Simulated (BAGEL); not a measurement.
**GeS (germanium sulfide): HF/STO-3G (density fitting with qzvpp-jkfit)**

What is the electronic atomisation energy of GeS (germanium sulfide) at HF/STO-3G (density fitting with qzvpp-jkfit)? 

Program for the calculation: BAGEL 1.2.2.

12 further runs of the same task are left out: 2 that didn't finish, 10 set aside as unsound or not needed.

### 1 Starting point

The species is GeS (2 atoms), meant as a singlet with charge 0. As SMILES, `[S+]#[Ge-]`. Geometry: the measured bond length.

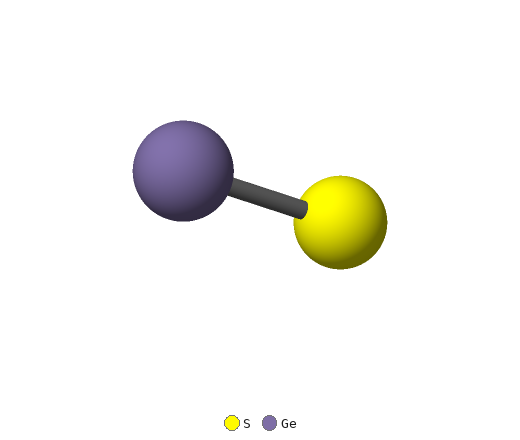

Viewed from a chosen angle; sulfur yellow, germanium purple.

### 2 A single-point energy at HF/STO-3G (density fitting with qzvpp-jkfit)

input.json reads:

```json
{ "bagel": [

{
  "title": "molecule",
  "basis": "sto-3g",
  "df_basis": "qzvpp-jkfit",
  "angstrom": "true",
  "geometry": [
    { "atom": "S", "xyz": [    0.000000,    0.000000,    0.000000 ] },
    { "atom": "Ge", "xyz": [    0.000000,    0.000000,    2.012086 ] }
  ]
},
{
  "title": "hf"
},
{
  "title": "print",
  "file": "orbitals.molden",
  "orbitals": "true"
}

]}
```

Started as:

```console
$ BAGEL_NUM_THREADS=1 BAGEL input.json > input.out
```

Log:

```text
* using 1 threads per process

  ===============================================================
  ===============================================================

  *** Geometry ***

  { "atom" : "S", "xyz" : [      0.000000,      0.000000,      0.000000 ] },
  { "atom" : "Ge", "xyz" : [      0.000000,      0.000000,      3.802291 ] },

  Number of auxiliary basis functions:      394

  Since a DF basis is specified, we compute 2- and 3-index integrals:
    o Being stored without compression. Storage requirement is 0.002 GB

  Number of basis functions:       27
  Number of electrons      :       48

    * METHOD: MOLECULE                             0.15

  *** RHF ***

  === Nuclear Repulsion ===
   134.6556418876

      * DIIS with orbital gradients will be used.

  === RHF iteration (sto-3g) ===
      0      -2444.82124324          0.01569447           0.02
      1      -2444.79281009          0.02259296           0.02
      2      -2444.90766992          0.00115682           0.02
      3      -2444.90812500          0.00027188           0.02
      4      -2444.90815295          0.00003720           0.02
      5      -2444.90815369          0.00001334           0.02
      6      -2444.90815381          0.00000186           0.02
      7      -2444.90815381          0.00000017           0.02
      8      -2444.90815381          0.00000004           0.02
      9      -2444.90815381          0.00000002           0.02
     10      -2444.90815381          0.00000000           0.02
    * SCF iteration converged.

    * Permanent dipole moment:
           (    0.000000,    -0.000000,    -0.493843) a.u.

    * METHOD: HF                                   0.33

    * METHOD: PRINT                                0.00

  ===============================================================
```

Wall time 0.64 s (1 thread of Arm Neoverse N1, shared host).

### 3 The Ge atom, same level

input.json reads:

```json
{ "bagel": [

{
  "title": "molecule",
  "basis": "sto-3g",
  "df_basis": "qzvpp-jkfit",
  "angstrom": "true",
  "geometry": [
    { "atom": "Ge", "xyz": [       0.000000,       0.000000,       0.000000 ] }
  ]
},

{ "title": "uhf", "nopen": 2 },

{ "title": "print", "file": "orbitals.molden", "orbitals": "true" }

]}
```

Run the same way, it converges to -2051.63677 Eh (log not shown).

### 4 The S atom, same level

hf.json reads:

```json
{ "bagel" : [

{
  "title" : "molecule",
  "basis" : "sto-3g",
  "df_basis" : "qzvpp-jkfit",
  "angstrom" : true,
  "geometry" : [
    { "atom" : "S", "xyz" : [    0.000000,    0.000000,    0.000000 ] }
  ]
},
{
  "title" : "uhf",
  "nopen" : 2
},
{
  "title" : "print",
  "file" : "orbitals.molden",
  "orbitals" : true
}

]}
```

Run the same way, it converges to -393.13041 Eh (log not shown).

### 5 Results

At HF/STO-3G (density fitting with qzvpp-jkfit):

```
                     quantity           value
       molecule: total energy  -2444.90815 Eh
      molecule: dipole moment          1.26 D
        molecule: HOMO energy        -6.43 eV
        molecule: LUMO energy         5.42 eV
      molecule: HOMO–LUMO gap        11.84 eV
        Ge atom: total energy  -2051.63677 Eh
       Ge atom: dipole moment          0.00 D
                Ge atom: ⟨S²⟩           2.000
         S atom: total energy   -393.13041 Eh
        S atom: dipole moment          0.00 D
                 S atom: ⟨S²⟩           2.000
electronic atomisation energy        3.836 eV
```

What this shows: Taking the molecule apart into free atoms costs 3.84 eV (88 kcal/mol), before zero-point energy and without spin-orbit coupling. Hartree–Fock lacks the correlation of the bonding pairs, which as a rule makes this value much too low; in minimal bases other errors can mask that. In a minimal basis such a difference can be off by several eV, whatever the method.
